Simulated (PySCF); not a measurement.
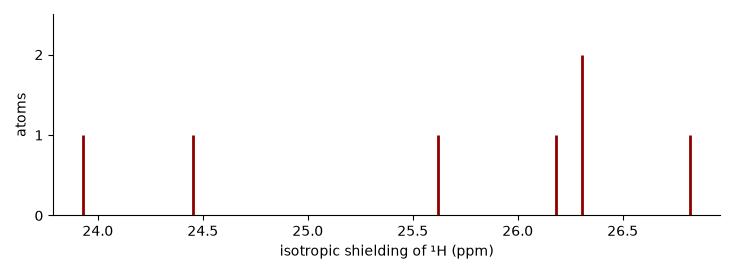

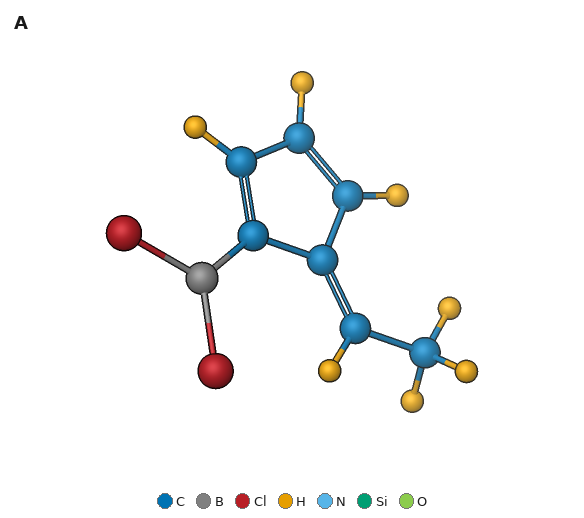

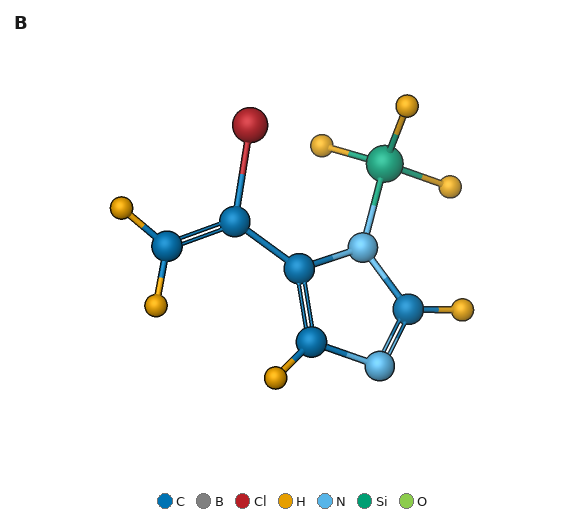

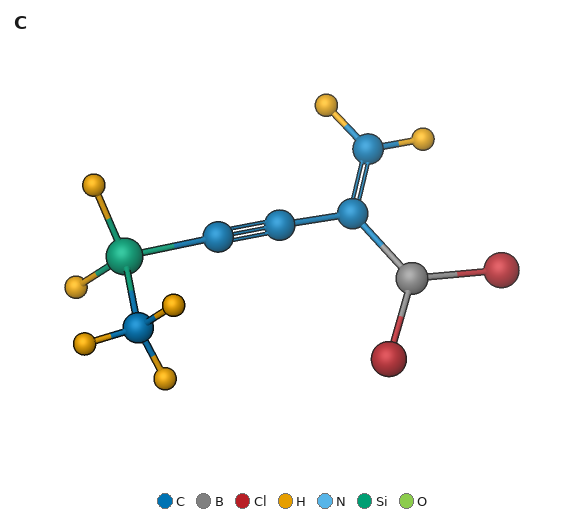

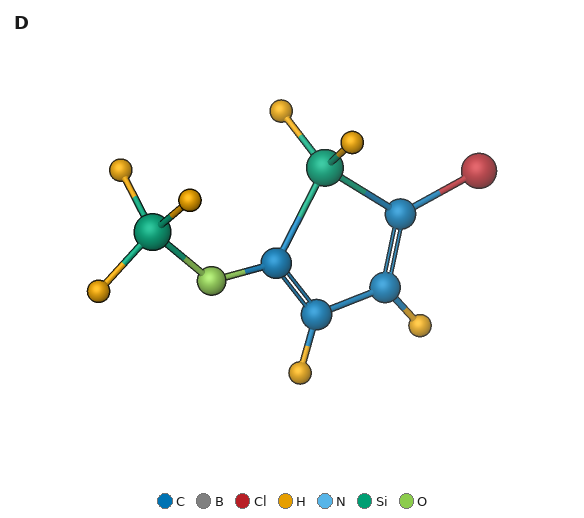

The sticks are computed shieldings of one of the molecules, for one fixed geometry (GFN2-xTB) with near-equal lines merged to their mean. Low shielding means a high chemical shift. Method: GIAO PBE0/pcSseg-1 NMR shielding, non-relativistic, gas phase (PySCF 2.14.0).

**Which molecule gives this pattern?**

B, `C=C(Cl)c1cncn1[SiH3]`. Its 7 H atoms give lines at 23.93, 24.45, 25.62, 26.18, 26.30 (2 atoms), 26.82 ppm.

The geometry is semi-empirical. Around B, Si such bond lengths and angles can be off by a tenth of an ångström or more and by several degrees, and values that hang on the shape move with them.

Time and hardware: 4 timed runs behind this (PBE0/pcSseg-1 NMR shielding; inputs of 15 to 17 atoms) took 35 to 72 s of wall time each, on one thread of Arm Neoverse V1 or Arm Neoverse V2. The hosts were shared, so the times are rough.
